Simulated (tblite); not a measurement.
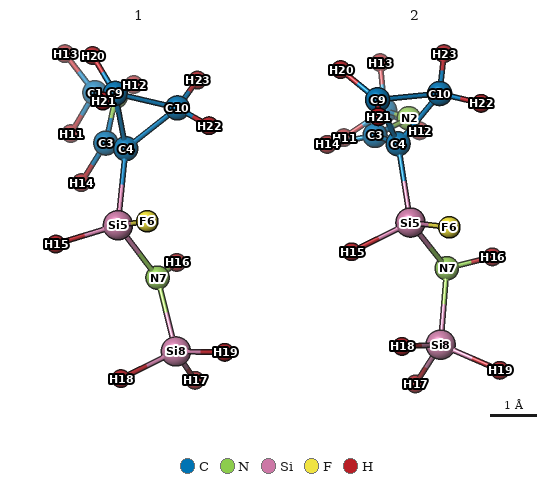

Two geometries of C₅H₁₃FN₂Si₂, drawn at one scale. One is the start of a relaxation, the other its converged end. The picture is a ball-and-stick view, seen from a free direction.

All numbers below come from tblite 0.8.0, GFN2-xTB geometry optimisation, gas phase. 

Q: Which geometry has the lower energy?

A: Structure 1 is the relaxed one. The atom that moves furthest after the best rigid fit is H17 (1.23 Å). By element the largest moves are H 1.23 Å, N 0.63 Å, F 0.60 Å, C 0.52 Å, Si 0.41 Å. Near-neighbour distances that change, for instance: Si5–N7 1.793 → 1.717 Å, C10–H23 1.135 → 1.079 Å, Si5–F6 1.665 → 1.617 Å, N7–Si8 1.783 → 1.739 Å. Among the angles between lasting bonds that change: Si5–N7–Si8 106.3° → 127.6°, N7–Si5–H15 105.5° → 112.6°, C4–Si5–F6 114.5° → 107.5°. Among other motions, torsion angles change about C3–C4 by about 65°. Over 200 geometry steps the energy falls by 95.8 kJ/mol.

The GFN2-xTB geometry optimisation behind this (23 atoms in its input) took 3.7 s of wall time on one thread of Arm Neoverse N1, with a peak memory of 0.19 GiB. The host was shared with other jobs.
